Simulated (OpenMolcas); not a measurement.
**[BF4]− (tetrafluoroborate), step by step**

Wanted: a single-point energy (HF/ANO-R0), then a single-point energy (CASSCF(2,2)/ANO-R1), then the energy along one coordinate (CASPT2(2,2)/ANO-R1), then an energy scan (SC-NEVPT2(2,2)/ANO-R1), then the energy along one coordinate (MC-PDFT[tPBE](2,2)/ANO-R1) of [BF4]− (tetrafluoroborate). 

Program for the calculation: OpenMolcas 26.06.

## 1. The molecule

The species is [BF4]− (5 atoms), meant as a singlet with charge -1. SMILES: `F[B-](F)(F)F`. The shape is that of a PBE0-D4/def2-TZVPD optimisation.

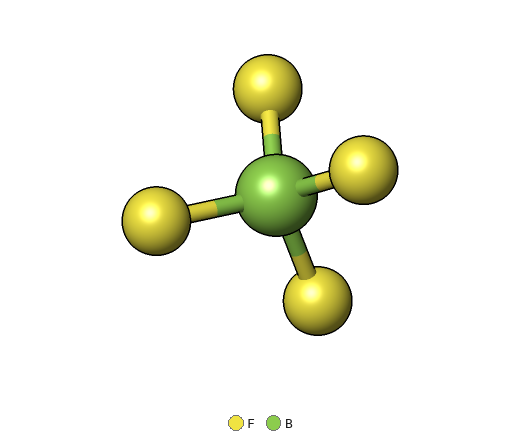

Viewed from a chosen angle; fluorine yellow, boron green.

## 2. A single-point energy at HF/ANO-R0 (sfX2C) (run 1)

struct.xyz

```xyz
5

F     -0.057100    -0.040200     1.404000
B      0.000000     0.000000     0.000100
F      0.948900    -0.931000    -0.457200
F     -1.262500    -0.319100    -0.529700
F      0.370700     1.290300    -0.417200
```

step1.inp

```
* BF4 Hartree-Fock

&GATEWAY
  Coord
  struct.xyz
  Basis
  ANO-R0
  Group
  NoSym

&SEWARD

&SCF
  Charge
  -1
  PrOrbitals
  0

&LOCALISATION
  Occupied
  Freeze
  Pipek-Mezey

&LOCALISATION
  FileOrb
  $Project.LocOrb
  Virtual
  Pipek-Mezey
```

Started as:

```console
$ export MOLCAS_MEM=1860
$ pymolcas step1.inp > step1.log
```

Standard output, cut to the lines that bear on the results:

```text
--- Start Module: gateway ---
[...]
--- Stop Module: gateway /rc=_RC_ALL_IS_WELL_ ---
[...]
      Basis functions           25
[...]
       Convergence after   9 Iterations
[...]
::    Total SCF energy                               -422.5336984716
[...]
      Total spin, S                                     0.0000000000
[...]
      Total electronic charge=   42.000000
      Total            charge=   -1.000000
[...]
      Dipole Moment (debye):
      Origin of the operator (angstrom)=   -0.0000    0.0000   -0.0000
                   X=  2.7856E-05               Y= -5.5797E-05               Z=  9.1206E-04           Total=  9.1419E-04
      Center of Charge (angstrom)
[...]
--- Start Module: localisation ---
[...]
--- Stop Module: localisation /rc=_RC_ALL_IS_WELL_ ---
--- Start Module: localisation ---
[...]
--- Stop Module: localisation /rc=_RC_ALL_IS_WELL_ ---
[...]
```

Run time: 3.9 s. Hardware: 1 thread of Intel Xeon Platinum 8259CL at 2.50GHz (Skylake/Cascade Lake), shared host; peak memory 0.38 GiB.

## 3. A single-point energy at CASSCF(2,2)/ANO-R1 (sfX2C) (run 2)

struct.xyz is that of step 2.

step2.input

```
&GATEWAY
 Coord=struct.xyz
 Basis=ANO-R0
 Group=NoSym

&SEWARD

&RASSCF
 FileOrb=$CurrDir/step1.LocOrb
 Alter=2
 1 19 21
 1 22 24
 Spin=1
 Nactel=2 0 0
 Inactive=20
 Ras2=2
 OrbListing=Nothing
>>> COPY $Project.RunFile RUNFIL1
>>> COPY $Project.RasOrb INPORB

&GATEWAY
 Coord=struct.xyz
 Basis=ANO-R1
 Group=NoSym

&SEWARD
>>> COPY $Project.RunFile RUNFIL2

&EXPBAS

&RASSCF
 FileOrb=$Project.ExpOrb
 Spin=1
 Nactel=2 0 0
 Inactive=20
 Ras2=2
 OrbListing=Nothing
 OrbAppear=Compact
```

Started as:

```console
$ export MOLCAS_MEM=1860
$ pymolcas step2.input > step2.log
```

Standard output, cut to the lines that bear on the results:

```text
--- Start Module: gateway ---
[...]
      Basis functions           25
[...]
      Number of active orbitals                  2
[...]
      Spin quantum number                      0.0
[...]
      Active orbitals                            2
[...]
      Number of CSFs                             3
[...]
      Number of root(s) required                 1
[...]
      Convergence after  9 iterations
[...]
      printout of CI-coefficients larger than  0.05 for root  1
      energy=    -422.547487
      conf/sym  11     Coeff  Weight
             1  20   0.99621 0.99244
             3  02  -0.08693 0.00756
      Natural orbitals and occupation numbers for root  1
      sym 1:   1.984886   0.015114
      ************************************************************************************************************************
      *                                                    Final results                                                     *
[...]
::    RASSCF root number  1 Total energy:   -422.54748750
[...]
      Basis functions           70
[...]
      Convergence after 13 iterations
[...]
::    RASSCF root number  1 Total energy:   -423.25388268
[...]
      Total electronic charge=   42.000000
      Total            charge=   -1.000000
[...]
```

Run time: 16 s. Hardware: 1 thread of Intel Xeon Platinum 8259CL at 2.50GHz (Skylake/Cascade Lake), shared host; peak memory 0.43 GiB.

## 4. The energy along one coordinate at CASPT2(2,2)/ANO-R1 (sfX2C, ipea shift 0.25 Eh, pt2 variant SS) (run 3)

step3.input

```
* BF4 CASPT2
>>> COPY $CurrDir/step2.RasOrb $Project.RasOrb
>>> ForEach K in (1, 2, 3, 4, 5, 6, 7, 8, 9)
&GATEWAY
COORD=$CurrDir/point$K.xyz
BASIS=ANO-R1
GROUP=NoSym
&SEWARD
&RASSCF
FILEORB=$Project.RasOrb
SPIN=1
NACTEL=2 0 0
INACTIVE=20
RAS2=2
ORBLISTING=Nothing
ORBAPPEAR=Compact
&CASPT2
IMAGINARY=0.2
FROZEN=5
>>> EndDo
```

Started as:

```console
$ export MOLCAS_MEM=1860
$ pymolcas step3.input > step3.log
```

Standard output:

```text
--- Start Module: gateway ---

                                              &GATEWAY

                       available to each process: 1.9 GB of memory, 1 thread

++    Symmetry information:
      ---------------------

                    Character Table for C1

                             E
                    a        1  x, y, xy, Rz, z, xz, Ry, yz, Rx, I
--

++    Basis set information:
      ----------------------

      Basis set label: F.ANO-R...3S2P1D.

      Electronic valence basis set:
      ------------------
      Associated Effective Charge   9.000000 au
      Associated Actual Charge      9.000000 au
      Nuclear Model: Finite nucleus - Gaussian distribution
        Gaussian exponent, Xi/bohr**(-2):  5.35469E+08

      Shell  nPrim  nBasis  Cartesian Spherical Contaminant
         s      13       3        X
         p       8       2        X
         d       4       1                 X

      Basis set label: B.ANO-R...3S2P1D.

      Electronic valence basis set:
      ------------------
      Associated Effective Charge   5.000000 au
      Associated Actual Charge      5.000000 au
      Nuclear Model: Finite nucleus - Gaussian distribution
        Gaussian exponent, Xi/bohr**(-2):  7.11787E+08

      Shell  nPrim  nBasis  Cartesian Spherical Contaminant
         s      12       3        X
         p       7       2        X
         d       3       1                 X

      Basis set label: F.ANO-R...3S2P1D.

      Electronic valence basis set:
      ------------------
      Associated Effective Charge   9.000000 au
      Associated Actual Charge      9.000000 au
      Nuclear Model: Finite nucleus - Gaussian distribution
        Gaussian exponent, Xi/bohr**(-2):  5.35469E+08

      Shell  nPrim  nBasis  Cartesian Spherical Contaminant
         s      13       3        X
         p       8       2        X
         d       4       1                 X
--

++    Molecular structure info:
      -------------------------

                    ************************************************
                    **** Cartesian Coordinates / bohr, angstrom ****
                    ************************************************

     Center  Label                x              y              z                     x              y              z
        1      F1              -0.097107      -0.068367       2.387741             -0.051387      -0.036178       1.263538
        2      B2               0.000000       0.000000       0.000189              0.000000       0.000000       0.000100
        3      F3               1.793161      -1.759335      -0.863983              0.948900      -0.931000      -0.457200
        4      F4              -2.385779      -0.603012      -1.000988             -1.262500      -0.319100      -0.529700
        5      F5               0.700521       2.438314      -0.788394              0.370700       1.290300      -0.417200

                    ***************************************
                    *    InterNuclear Distances / bohr    *
                    ***************************************

               1 F1            2 B2            3 F3            4 F4            5 F5
    1 F1       0.000000
    2 B2       2.390504        0.000000
    3 F3       4.123857        2.656592        0.000000
    4 F4       4.123996        2.656675        4.338133        0.000000
    5 F5       4.124014        2.656683        4.338183        4.338215        0.000000

                    *******************************************
                    *    InterNuclear Distances / angstrom    *
                    *******************************************

               1 F1            2 B2            3 F3            4 F4            5 F5
    1 F1       0.000000
    2 B2       1.265000        0.000000
    3 F3       2.182251        1.405808        0.000000
    4 F4       2.182325        1.405852        2.295641        0.000000
    5 F5       2.182334        1.405856        2.295667        2.295684        0.000000

                    **************************************
                    *    Valence Bond Angles / degree    *
                    **************************************
                          Atom centers                 Phi
                      1 F1       2 B2       3 F3       109.47
                      1 F1       2 B2       4 F4       109.48
                      1 F1       2 B2       5 F5       109.48
                      3 F3       2 B2       4 F4       109.47
                      3 F3       2 B2       5 F5       109.47
                      4 F4       2 B2       5 F5       109.47
--

            Nuclear Potential Energy            184.57868857 au

--- Stop Module: gateway /rc=_RC_ALL_IS_WELL_ ---

--- Start Module: seward ---

                                              &SEWARD

                       available to each process: 1.9 GB of memory, 1 thread

               SEWARD will generate:
                  Multipole Moment integrals up to order  2
                  Kinetic Energy integrals
                  Nuclear Attraction integrals (finite nuclei - Gaussian type)
                  One-Electron Hamiltonian integrals
                  Velocity integrals
                  Relativistic X2C integrals
                  Orbital angular momentum around (  0.0024   0.0017  -0.0580 )
                  Velocity quadrupole around (  0.0024   0.0017  -0.0580 )
                  Atomic mean-field integrals
                  Two-Electron Repulsion integrals

                   Integrals are discarded if absolute value <: 1.00E-14
                   Integral cutoff threshold is set to       <: 1.00E-16

[... 109 lines left out ...]
      Convergence after 11 iterations
[... 12 lines left out ...]
      conf/sym  11     Coeff  Weight
[... 14 lines left out ...]
      RASSCF energy for state  1                   -423.23546528
[... 42 lines left out ...]
      Dipole Moment (debye):
[... 109 lines left out ...]
      Imaginary shift                            0.20
[... 51 lines left out ...]
      Total energy:            -424.0742857665
[... 263 lines left out ...]
                                         RASSCF iterations: Energy and convergence statistics
[... 21 lines left out ...]
      energy=    -423.253887
[... 11 lines left out ...]
++    Final optimization conditions:
[... 17 lines left out ...]
      Von Neumann Entropy (Root   1) =  0.05712
[... 96 lines left out ...]
 ###    WARNING: User changed nr of frozen orbitals.                         ###
[... 89 lines left out ...]
      Reference energy:        -423.2538865975
[... 198 lines left out ...]
      Nuclear repulsion energy =  175.55489904
[... 89 lines left out ...]
      printout of CI-coefficients larger than  0.05 for root  1
[... 9 lines left out ...]
      *                                                    Final results                                                     *
[... 19 lines left out ...]
::    RASSCF root number  1 Total energy:   -423.24564187
[... 85 lines left out ...]
      Spin density orbitals for root   1 are written to the SPDORB.1 file
[... 98 lines left out ...]
  FINAL CASPT2 RESULT:
[... 25 lines left out ...]
::    CASPT2 Root  1     Total energy:   -424.08132184
[... 258 lines left out ...]
      Note: transformation to natural orbitals
[... 8 lines left out ...]
      Natural orbitals and occupation numbers for root  1
[... 20 lines left out ...]
      Final state energy(ies):
[... 85 lines left out ...]
      Natural orbitals for root   1 are written to the RASORB.1 file
[... 72 lines left out ...]
 Compute H0 matrices for state    1
[... 34 lines left out ...]
      Reference weight:           0.84967
[... 270 lines left out ...]
      Convergence after 17 iterations
[... 12 lines left out ...]
      conf/sym  11     Coeff  Weight
[... 14 lines left out ...]
      RASSCF energy for state  1                   -423.16784100
[... 42 lines left out ...]
      Dipole Moment (debye):
[... 107 lines left out ...]
      Imaginary shift                            0.20
[... 51 lines left out ...]
      Total energy:            -423.9967060132
[... 265 lines left out ...]
                                         RASSCF iterations: Energy and convergence statistics
[... 21 lines left out ...]
      energy=    -423.118405
[... 11 lines left out ...]
++    Final optimization conditions:
[... 17 lines left out ...]
      Von Neumann Entropy (Root   1) =  0.17505
[... 94 lines left out ...]
 ###    WARNING: User changed nr of frozen orbitals.                         ###
[... 89 lines left out ...]
      Reference energy:        -423.1184050028
[... 200 lines left out ...]
      Nuclear repulsion energy =  151.65311968
[... 89 lines left out ...]
      printout of CI-coefficients larger than  0.05 for root  1
[... 9 lines left out ...]
      *                                                    Final results                                                     *
[... 19 lines left out ...]
::    RASSCF root number  1 Total energy:   -423.07510897
[... 84 lines left out ...]
      Spin density orbitals for root   1 are written to the SPDORB.1 file
[... 99 lines left out ...]
  FINAL CASPT2 RESULT:
[... 30 lines left out ...]
::    CASPT2 Root  1     Total energy:   -423.90306546
[... 258 lines left out ...]
      Note: transformation to natural orbitals
[... 8 lines left out ...]
      Natural orbitals and occupation numbers for root  1
[... 20 lines left out ...]
      Final state energy(ies):
[... 87 lines left out ...]
      Natural orbitals for root   1 are written to the RASORB.1 file
[... 72 lines left out ...]
 Compute H0 matrices for state    1
[... 33 lines left out ...]
      Reference weight:           0.84552
[... 273 lines left out ...]
      Convergence after 30 iterations
[... 12 lines left out ...]
      conf/sym  11     Coeff  Weight
[... 14 lines left out ...]
      RASSCF energy for state  1                   -423.00760633
[... 42 lines left out ...]
      Dipole Moment (debye):
[... 28 lines left out ...]
      Total       -0.9556   0.8392  -0.2945  -0.2946  -0.2946
--

      Natural Bond Order analysis for root number:  1

++    Natural Bond Order analysis
      ---------------------------
      Based on LoProp computed density
      -------------------------------------------------------------------------------------
      Atom A       Atom B       Bond Order
      -------------------------------------------------------------------------------------
      NBO located      1.000 non-bonded electrons on atom F1
      NBO located      1.016 non-bonded electrons on atom F1
      NBO located      0.995 non-bonded electrons on atom B2
      NBO located      1.000 non-bonded electrons on atom F3
      NBO located      1.000 non-bonded electrons on atom F4
      NBO located      1.012 non-bonded electrons on atom F4
      NBO located      1.000 non-bonded electrons on atom F5
      NBO located      1.018 non-bonded electrons on atom F5
      The remaining   14.269 electrons are to be considered as diffuse
--

--

      Average orbitals are written to the RASORB file
      Natural orbitals for root   1 are written to the RASORB.1 file
      Spin density orbitals for root   1 are written to the SPDORB.1 file

--- Stop Module: rasscf /rc=_RC_ALL_IS_WELL_ ---
--- Module rasscf spent 6 seconds ---

--- Start Module: caspt2 ---

                                              &CASPT2

                       available to each process: 1.9 GB of memory, 1 thread

 ###############################################################################
 ###    WARNING: User changed nr of frozen orbitals.                         ###
 ###############################################################################

++    Wave function specifications:
      -----------------------------

      Number of closed shell electrons          30
      Number of electrons in active shells       2
      Max number of holes in RAS1 space          0
      Max number of electrons in RAS3 space      0
      Number of inactive orbitals               15
      Number of active orbitals                  2
      Number of secondary orbitals              48
      Spin quantum number                      0.0
      State symmetry                             1
      Number of CSFs                             3
      Number of CASSCF root(s) available         1
      CASPT2 state passed to geometry opt.       1
      A file JOBMIX will be created
      This is a CASSCF or RASSCF reference function
--

++    Orbital specifications:
      -----------------------

      Symmetry species                           1
                                                 a
      Frozen orbitals                            5
      Inactive orbitals                         15
      Active orbitals                            2
      Secondary orbitals                        48
      Deleted orbitals                           0
      Number of basis functions                 70
--

++    CASPT2 specifications:
      ----------------------

      Type of calculation                        SS-CASPT2
      Fock operator                              state-specific
      IPEA shift                                 0.25
      Real shift                                 0.00
      Imaginary shift                            0.20
      The input orbitals will be transformed to quasi-canonical
--

--------------------------------------------------------------------------------
 Estimated memory requirements:
  POLY3 :                   250070
  RHS:                      399570
  SIGMA :                   532240
  PRPCTL:                        0
 Available workspace:    232487328

++ CASPT2 computation for group   1

********************************************************************************
 Multi-State initialization phase begins for group   1
--------------------------------------------------------------------------------
********************************************************************************
 Compute H0 matrices for state    1
--------------------------------------------------------------------------------
--------------------------------------------------------------------------------
 H0 matrices have been computed.

********************************************************************************
  CASPT2 EQUATION SOLUTION
--------------------------------------------------------------------------------

  Total nr of CASPT2 parameters:
   Before reduction:      361665
   After  reduction:      354582

 Variance of |WF0>:       4.4522833781

 The contributions to the second order correlation energy in atomic units.
-----------------------------------------------------------------------------------------------------------------------------
  IT.      VJTU        VJTI        ATVX        AIVX        VJAI        BVAT        BJAT        BJAI        TOTAL       RNORM
-----------------------------------------------------------------------------------------------------------------------------
   1     0.000000   -0.000359   -0.000000   -0.038155   -0.006106   -0.007784   -0.033366   -0.738695   -0.824465    0.021768
   2     0.000000   -0.000395   -0.000000   -0.039753   -0.006378   -0.007827   -0.033347   -0.739625   -0.827325    0.004974
   3     0.000000   -0.000391   -0.000000   -0.039898   -0.006374   -0.007831   -0.033370   -0.739672   -0.827536    0.001801
[... 5 lines of this table left out ...]
   9     0.000000   -0.000395   -0.000000   -0.039809   -0.006363   -0.007840   -0.033372   -0.739633   -0.827413    0.000003
-----------------------------------------------------------------------------------------------------------------------------

  FINAL CASPT2 RESULT:

      Reference energy:        -423.0076063348
      E2 (Non-variational):      -0.8274129417
      Shift correction:          -0.0018899101
      E2 (Variational):          -0.8293028518
      Total energy:            -423.8369091866
      Residual norm:              0.0000008569
      Reference weight:           0.84617

      Contributions to the CASPT2 correlation energy
      Active & Virtual Only:         -0.0078405185
      One Inactive Excited:          -0.0731811931
      Two Inactive Excited:          -0.7463912301

++ Denominators, etc.
--------------------------------------------------------------------------------------------------------------
 Report on small energy denominators, large coefficients, and large energy contributions.
CASE  SYMM ACTIVE-MIX  NON-ACTIVE INDICES          DENOMINATOR     RHS VALUE       COEFFICIENT     CONTRIBUTION
AIVX     1  Mu1.0003  In1.009 Se1.029               3.39562113     -0.08889942      0.02601713     -0.00231291
AIVX     1  Mu1.0002  In1.020 Se1.043               3.61662627     -0.18529446      0.05070935     -0.00939616
AIVX     1  Mu1.0003  In1.020 Se1.043               3.74889633      0.14381530     -0.03770098     -0.00542198
[... 8 lines of this table left out ...]
BJAIM    1  Se1.063 In1.019 Se1.063 In1.020         7.49367147      0.26362526     -0.03515468     -0.00926766
--

   (Skipping property calculation,
    use PROP keyword to activate)
--

  Total CASPT2 energies:
::    CASPT2 Root  1     Total energy:   -423.83690919

  A NEW JOBIPH FILE NAMED 'JOBMIX' IS PREPARED.
********************************************************************************
--- Stop Module: caspt2 /rc=_RC_ALL_IS_WELL_ ---
--- Module caspt2 spent 1 second ---

>>> END FOREACH

.##################.
.# Happy landing! #.
.##################.

    Timing: Wall=126.12 User=107.80 System=16.85
```

It took 2.1 min on 1 thread of Intel Xeon Platinum 8259CL at 2.50GHz (Skylake/Cascade Lake), shared host; peak memory 0.43 GiB.

The scan, from its lowest point:

| B2–F1 (Å) | energy (kJ/mol) |
| --- | --- |
| 1.265 | 45.1 |
| 1.406 | 0.0 |
| 1.546 | 26.6 |
| 1.757 | 116.7 |
| 2.038 | 248.8 |
| 2.390 | 382.8 |
| 2.811 | 494.6 |
| 3.374 | 589.3 |
| 4.217 | 668.3 |

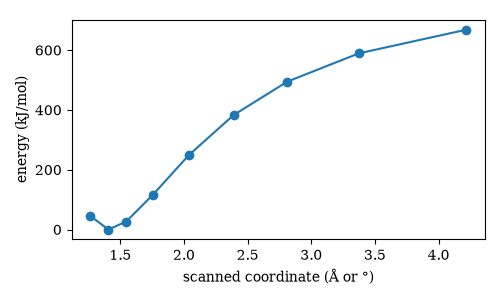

Energy along the scan.

(Continued in part 2 of 3.)
